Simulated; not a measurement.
# Mg: a short molecular-dynamics run

A trajectory of Mg, an amorphous cell with 4 atoms that was not relaxed first: 30 steps of 1.5 fs at constant energy, with velocities drawn for 300 K.

Program: an electronic-structure code. Level of theory: DFT PBE, plane waves, PAW, scalar-relativistic, collinear spin. These are calculated values, not measurements.

## Step 1: Starting point

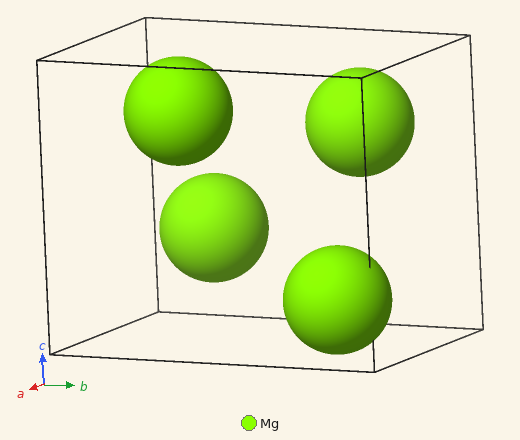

The starting structure, seen slightly off an axis (magnesium green). Each atom of the cell is drawn once.

Coordinates:

```cif
data_structure
_symmetry_space_group_name_H-M 'P 1'
_symmetry_Int_Tables_number 1
_cell_length_a 3.9113
_cell_length_b 4.6204
_cell_length_c 4.3150
_cell_angle_alpha 93.682
_cell_angle_beta 83.737
_cell_angle_gamma 106.148
_cell_volume 74.41
loop_
_atom_site_label
_atom_site_type_symbol
_atom_site_fract_x
_atom_site_fract_y
_atom_site_fract_z
_atom_site_occupancy
Mg1 Mg 0.45616 0.32558 0.35606 1
Mg2 Mg 0.49651 0.80439 0.74939 1
Mg3 Mg 0.87926 0.37557 0.81717 1
Mg4 Mg 0.92039 0.85542 0.21010 1
```

## Step 2: The run

input.yaml

```yaml
crystal:
  lattice:
    - [3.888877, -0.000269, 0.418449]
    - [-1.261713, 4.435752, -0.282724]
    - [0.009126, -0.011008, 4.314932]
  atoms:
    - { symbol: Mg, position: [0.456163, 0.32558, 0.35606], spin: 0.2 }
    - { symbol: Mg, position: [0.49651, 0.804387, 0.74939], spin: 0.2 }
    - { symbol: Mg, position: [0.879257, 0.375568, 0.817165], spin: 0.2 }
    - { symbol: Mg, position: [0.920388, 0.855416, 0.2101], spin: 0.2 }
  symmetry: { detect: false }
kpoints:
  mp_grid: { grid: [4, 3, 4] }
magnetization:
  spin_polarized: true
scf:
  occupations: { method: gaussian, width: 0.1 }
hamiltonian:
  pseudopotentials: { kind: paw }
  xc: pbe
basis:
  ecutwfc: 420
md:
  timestep: 1.5
  n_steps: 30
  ensemble: nve
  temperature: 300.0
  initial_velocities: maxwell_boltzmann
  seed: 571191
```

The run is started by

```console
dft run input.yaml --threads 2 --pin off --max-ram 2560MiB --backend cpu --events-out ev --progress --plain --runs-dir out
```

Standard output, shortened:

```text
Warning: RAYON_NUM_THREADS=2 ignored (pool sized by the plan → 2); use --threads N
[...]
Pseudopotentials: kind: paw
Pseudopotential: Mg, paw, valence charge 10, recommended cutoff 420 eV (normal), Mg.paw
Functional definition: PBE
[...]
Crystal: 4 atoms, lattice volume = 74.408 Å³
Basis set: ecut = 420 eV, 1459 PW (Γ), exchange–correlation on 54×64×60 points (8 copies of the dense FFT grid, shifted against one another)
Bands: 25, of which v1, the nominal top of the filled ones, is band 20 counted from 1 (19 counted from 0)
Symmetry: 1 space group operations
k-points: 26 of 48 (time reversal used)
[...]
Starting moments: Σ|m| = 0.8 μB on 4 of 4 sites
[...]
SCF iter   1: F=—  HF=-7692.951868 eV  |F-HF|=—  |Δ(HF+E_count)|=         —  Δρ=2.63e-2 (↑2.63e-2 ↓1.98e-2)  dr2=2.69e-1  dr2_m=3.25e-1  M=0.125 μB ∫|m|=0.125 μB  β_m=0.30  ethr=6.68e-4  ⟨swp⟩=1.0  Hψ=7350  notcnv=0
[...]
spin=Collinear: Kerker preconditioning applied to the charge; magnetization (m = ρ↑ − ρ↓) channel mixes plain (no charge-response kernel on spin).
[...]
spin-set hold released at iteration 7 (site moments contracting): the magnetisation degrees of freedom join the quasi-Newton model from the next iteration; the mixer history was flushed
[...]
WARN: the starting moments were not kept: the SCF closed with an absolute magnetisation of 2.0e-5 μB, where they sum to 0.8 μB in size (4 sites). That is at most 0.1 of that sum. Measured as dr2_m measures the in/out step, that magnetisation stands 2.0e-11 eV from none, at or under the [...]
md step     0: t =     0.00 fs  T =   300.0 K  F+E_penalty+E_count = -7692.91663985 eV  E_kin = 0.116334 eV  conserved = -7692.80030585 eV  (14 SCF iters)
[...]
Starting moments: Σ|m| = 0.8 μB on 4 of 4 sites; this step starts from the density that it was given
[...]
SCF iter   1: F=—  HF=-7692.912849 eV  |F-HF|=—  |Δ(HF+E_count)|=         —  Δρ=4.73e-4 (↑4.73e-4 ↓4.43e-4)  dr2=1.23e-4  dr2_m=1.32e-4  M=-0.000 μB ∫|m|=0.001 μB  β_m=0.30  ethr=3.08e-7  ⟨swp⟩=2.6  Hψ=6796  notcnv=0
[...]
spin=Collinear: Kerker preconditioning applied to the charge; magnetization (m = ρ↑ − ρ↓) channel mixes plain (no charge-response kernel on spin).
```

## Step 3: The output, continued

The log, continued, shortened:

```text
SCF iter   2: F=—  HF=-7692.912916 eV  |F-HF|=—  |Δ(HF+E_count)|=   6.75e-5  Δρ=3.36e-4 (↑3.36e-4 ↓3.17e-4)  dr2=7.95e-5  dr2_m=6.57e-5  M=-0.000 μB ∫|m|=0.001 μB  β_m=0.65  ethr=3.07e-7  ⟨swp⟩=1.0  Hψ=1300  notcnv=0
[...]
md step     1: t =     1.50 fs  T =   290.6 K  F+E_penalty+E_count = -7692.91297066 eV  E_kin = 0.112685 eV  conserved = -7692.80028530 eV  (6 SCF iters)
[...]
md step     8: t =    12.00 fs  T =   447.5 K  F+E_penalty+E_count = -7692.97391785 eV  E_kin = 0.173540 eV  conserved = -7692.80037814 eV  (3 SCF iters)
[...]
md step    15: t =    22.50 fs  T =   777.4 K  F+E_penalty+E_count = -7693.10204313 eV  E_kin = 0.301446 eV  conserved = -7692.80059761 eV  (4 SCF iters)
[...]
md step    22: t =    33.00 fs  T =   900.2 K  F+E_penalty+E_count = -7693.14959624 eV  E_kin = 0.349098 eV  conserved = -7692.80049788 eV  (4 SCF iters)
[...]
Magnetization: -0.0000 μB (20.0000 up, 20.0000 down)
Absolute magnetization: 0.0000 μB (∫|ρ↑−ρ↓|, with the PAW one-centre terms)
Spin contamination: 0.0000 ħ² per cell (⟨S²⟩ above its minimum at these occupations)
Per-site moments (μB) at R_I (Å): [(-3.3968397909101207e-7, 1.0213365938621974), (-3.667536941209562e-7, 1.033214237384104), (-3.6653499488804427e-7, 1.033214237384104), (-3.2811322736644175e-7, 1.0213365938621974)]
Free energy (F): -7693.178177 eV
[...]
E sigma→0 (E₀):  -7693.170704 eV
Entropy (-TS):   -0.014946 eV (-3.737 meV/atom)
Fermi energy:    7.440875 eV
[...]
--- Forces (eV/Å), atoms counted from 1 ---
  atom   1  Mg     0.67027175     1.05794359     0.03047024
  atom   2  Mg    -0.02076808     0.33879782    -0.09048029
  atom   3  Mg    -0.40288825    -0.25696481    -0.00115122
  atom   4  Mg    -0.24661625    -1.13977606     0.06116060
[...]
--- MD trajectory: 30 steps, t = 0.0 → 45.0 fs ---
  final state: T = 974.4 K   F+E_penalty+E_count = -7693.17817705 eV   E_kin = 0.377848 eV
  conserved energy: peak-to-peak 3.382e-4 eV (8.456e-5 eV/atom) over 45.0 fs
```

It took 2.6 min on 2 threads of Arm Neoverse N1, shared host; peak memory 0.41 GiB.

## Step 4: What the atoms did

The trajectory, every 2 steps (energies from step 0); msd is the mean square displacement from the start, the centre of mass held:

```csv
time (fs),T (K),potential energy change (meV/atom),total energy change (meV/atom),msd Mg (Å²)
0.0,300,0.0,0.00,0.000
3.0,289,1.1,0.01,0.000
6.0,311,-1.1,0.01,0.001
9.0,366,-6.4,0.00,0.002
12.0,448,-14.3,-0.02,0.003
15.0,545,-23.8,-0.04,0.006
18.0,646,-33.6,-0.05,0.009
21.0,738,-42.5,-0.07,0.013
24.0,812,-49.7,-0.08,0.018
27.0,862,-54.6,-0.07,0.024
30.0,890,-57.2,-0.06,0.031
33.0,900,-58.2,-0.05,0.040
36.0,903,-58.5,-0.03,0.049
39.0,911,-59.2,-0.01,0.060
42.0,933,-61.3,0.00,0.071
45.0,974,-65.4,-0.01,0.083
```

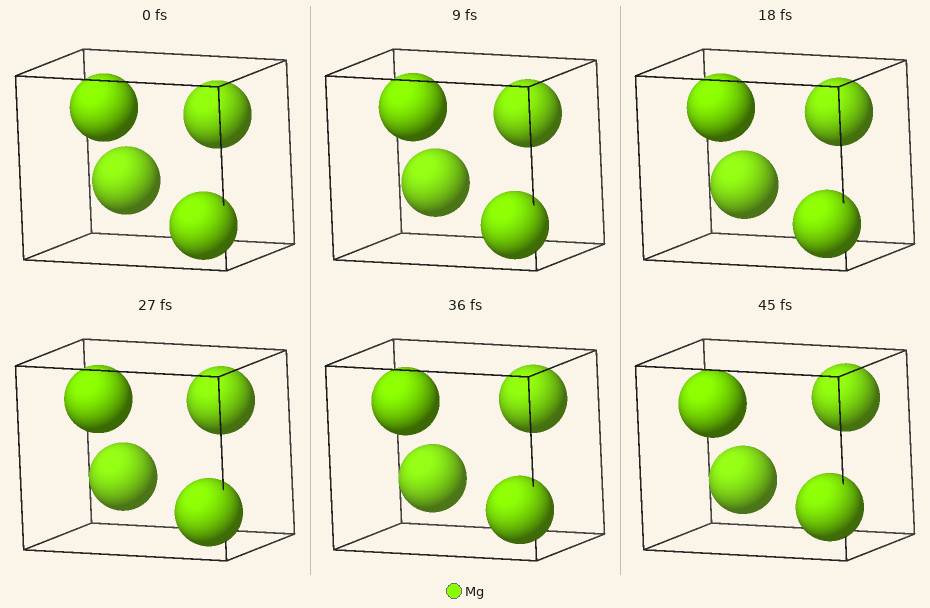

Six frames of the run, seen slightly off an axis. Each atom of the cell is drawn once. Atoms are followed across the cell's faces.

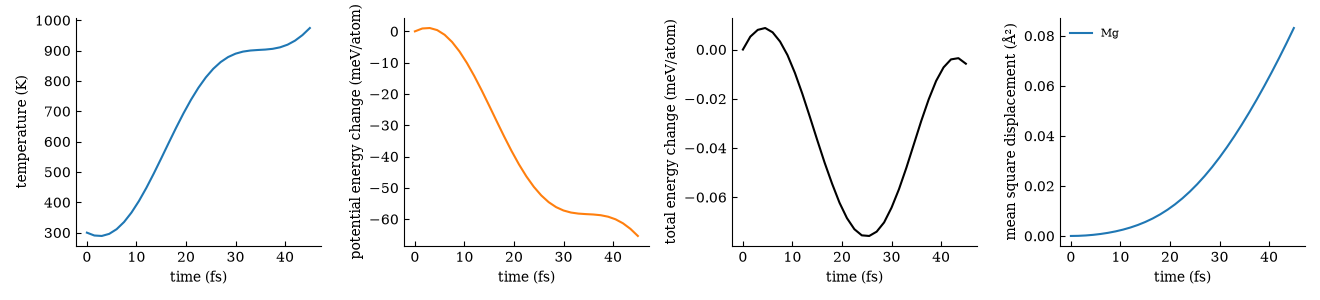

Traces against time; each panel has its own scale.

## Step 5: Frames from the trajectory

Positions (Å) and forces (eV/Å):

```xyz
4
Lattice="3.889 0.000 0.418 -1.262 4.436 -0.283 0.009 -0.011 4.315" Properties=species:S:1:pos:R:3:forces:R:3 pbc="T T T" time_fs=6.0 T=311 dE=-0.0044
Mg    1.384    1.436    1.607   -0.651   -0.755   -0.339
Mg    0.924    3.562    3.232   -0.934    0.449    0.064
Mg    2.969    1.651    3.800    0.898   -0.491   -0.383
Mg    2.467    3.799    1.048    0.687    0.797    0.658
4
Lattice="3.889 0.000 0.418 -1.262 4.436 -0.283 0.009 -0.011 4.315" Properties=species:S:1:pos:R:3:forces:R:3 pbc="T T T" time_fs=12.0 T=448 dE=-0.0573
Mg    1.392    1.422    1.574   -0.614   -0.547   -0.098
Mg    0.913    3.571    3.250   -0.901    0.293   -0.061
Mg    2.998    1.638    3.807    0.823   -0.352   -0.510
Mg    2.441    3.818    1.055    0.692    0.606    0.668
4
Lattice="3.889 0.000 0.418 -1.262 4.436 -0.283 0.009 -0.011 4.315" Properties=species:S:1:pos:R:3:forces:R:3 pbc="T T T" time_fs=16.5 T=596 dE=-0.1148
Mg    1.392    1.405    1.548   -0.500   -0.286    0.048
Mg    0.896    3.580    3.264   -0.817    0.185   -0.129
Mg    3.028    1.625    3.808    0.705   -0.234   -0.552
Mg    2.429    3.838    1.067    0.612    0.335    0.633
4
Lattice="3.889 0.000 0.418 -1.262 4.436 -0.283 0.009 -0.011 4.315" Properties=species:S:1:pos:R:3:forces:R:3 pbc="T T T" time_fs=22.5 T=777 dE=-0.1854
Mg    1.386    1.381    1.514   -0.245    0.140    0.172
Mg    0.863    3.595    3.280   -0.648    0.098   -0.176
Mg    3.076    1.605    3.802    0.482   -0.113   -0.534
Mg    2.419    3.868    1.091    0.411   -0.125    0.538
4
Lattice="3.889 0.000 0.418 -1.262 4.436 -0.283 0.009 -0.011 4.315" Properties=species:S:1:pos:R:3:forces:R:3 pbc="T T T" time_fs=28.5 T=879 dE=-0.2247
Mg    1.377    1.358    1.482    0.083    0.574    0.215
Mg    0.821    3.611    3.294   -0.443    0.099   -0.178
Mg    3.131    1.584    3.788    0.211   -0.075   -0.444
Mg    2.415    3.896    1.122    0.149   -0.599    0.407
4
Lattice="3.889 0.000 0.418 -1.262 4.436 -0.283 0.009 -0.011 4.315" Properties=species:S:1:pos:R:3:forces:R:3 pbc="T T T" time_fs=33.0 T=900 dE=-0.2330
Mg    1.371    1.346    1.461    0.330    0.848    0.200
Mg    0.785    3.624    3.303   -0.289    0.151   -0.161
Mg    3.174    1.567    3.774    0.003   -0.103   -0.341
Mg    2.414    3.912    1.149   -0.044   -0.896    0.302
4
Lattice="3.889 0.000 0.418 -1.262 4.436 -0.283 0.009 -0.011 4.315" Properties=species:S:1:pos:R:3:forces:R:3 pbc="T T T" time_fs=39.0 T=911 dE=-0.2369
Mg    1.367    1.341    1.434    0.582    1.068    0.131
Mg    0.734    3.644    3.313   -0.120    0.253   -0.128
Mg    3.232    1.543    3.751   -0.240   -0.183   -0.176
Mg    2.412    3.921    1.189   -0.222   -1.138    0.173
4
Lattice="3.889 0.000 0.418 -1.262 4.436 -0.283 0.009 -0.011 4.315" Properties=species:S:1:pos:R:3:forces:R:3 pbc="T T T" time_fs=45.0 T=974 dE=-0.2615
Mg    1.371    1.350    1.409    0.670    1.058    0.030
Mg    0.681    3.667    3.321   -0.021    0.339   -0.090
Mg    3.286    1.516    3.725   -0.403   -0.257   -0.001
Mg    2.407    3.915    1.232   -0.247   -1.140    0.061
```

## Step 6: Summary of results

| quantity | value |
| --- | --- |
| length | 30 steps of 1.5 fs |
| temperature, first and last step | 300 and 974 K |
| temperature, second half | mean 891 K, from 777 to 974 K |
| potential energy, second half | -57 meV/atom from the start |
| largest change of the total energy | 0.08 meV/atom |
| mean square displacement, second half | Mg 0.045 Å² |
| bonds among non-metal atoms formed or broken | 0 |

What this shows: The temperature starts at 300 K and averages 891 K in the second half, where it still rises, from 777 to 974 K; the start was no minimum (force components up to 0.9 eV/Å), and the potential energy that it sheds (57 meV/atom) turns into motion. The total energy strays from its start by at most 0.08 meV/atom, 0.1 % of the mean kinetic energy, which is good for a step of 1.5 fs. Over the second half Mg atoms stand 0.2 Å (root mean square) from where they began, and the farthest move is 0.4 Å. Settings off the usual here: crystal.symmetry, magnetization. 45 fs on 4 atoms is far too short and small for converged averages. The k-mesh is coarse.
